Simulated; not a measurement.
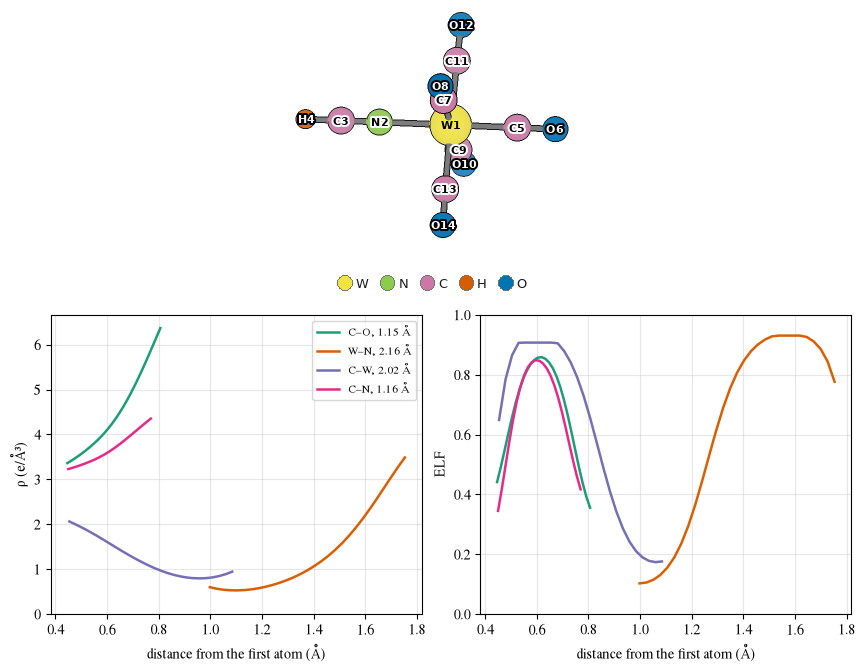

Figure 1: C$_{6}$HNO$_{5}$W (W(NCH)(CO)5). Electron density and electron localisation function along straight lines between neighbouring atoms. The curves leave out the atomic cores. The structure is drawn too.

Geometry: r2SCAN-D4/def2-SVP; core potentials replace the inner electrons of W.

These are results of an electronic-structure code, RKS PBE0-D4/def2-TZVP, not measurements.

The calculation's input:

```
crystal:
  periodic: [false, false, false]
  atoms:
    - {symbol: W, position_ang: [0.002733, 0.000663, -0.319186]}
    - {symbol: N, position_ang: [-0.014645, -0.003559, 1.838032]}
    - {symbol: C, position_ang: [-0.023979, -0.006216, 2.999428]}
    - {symbol: H, position_ang: [-0.032784, -0.008928, 4.078187]}
    - {symbol: C, position_ang: [0.017804, 0.004891, -2.336712]}
    - {symbol: O, position_ang: [0.026170, 0.007431, -3.492726]}
    - {symbol: C, position_ang: [2.070898, -0.003218, -0.315474]}
    - {symbol: O, position_ang: [3.222370, -0.005337, -0.337263]}
    - {symbol: C, position_ang: [-2.065254, 0.004631, -0.347091]}
    - {symbol: O, position_ang: [-3.216258, 0.006896, -0.386469]}
    - {symbol: C, position_ang: [0.006980, 2.068816, -0.326283]}
    - {symbol: O, position_ang: [0.009700, 3.220164, -0.353623]}
    - {symbol: C, position_ang: [-0.000946, -2.067487, -0.334546]}
    - {symbol: O, position_ang: [-0.002790, -3.218728, -0.366285]}
basis:
  gaussian: {orbitals: def2-TZVP, initial_orbitals: start.molden}
hamiltonian: {xc: pbe0, dispersion: d4}
scf: {omitted_lower_state_checks: [starts]}
output: {orbitals: {seedname: orbitals}}
```

Command:

```sh
dft run in.yaml --threads 6 --pin off --events-out ev --progress --plain --max-ram 7833MiB
```

> What can be read from the curves?

C–O (1.15 Å): the density is about 3.9 e/Å³ at the midpoint; the ELF peaks at about 0.85 between the atoms: a short, multiple covalent bond.
W–N (2.16 Å): ρ at the midpoint is about 0.53 e/Å³; the ELF peaks at about 0.95 in the valence shell of N, 0.6 Å from its nucleus, and is about 0.15 at the midpoint.
C–W (2.02 Å): ρ is about 0.82 e/Å³ halfway; the ELF peaks at about 0.90 in the valence shell of C, 0.6 Å from its nucleus, and is about 0.20 at the midpoint.
C–N (1.16 Å): ρ at the midpoint is about 3.5 e/Å³; the ELF peaks at about 0.85 between the atoms; a multiple bond.

The PBE0-D4/def2-TZVP single point behind this (14 atoms in its input) took 6 s on 6 threads of Intel Xeon 6975P-C. The host was shared, so the time is rough. The program was a development build.
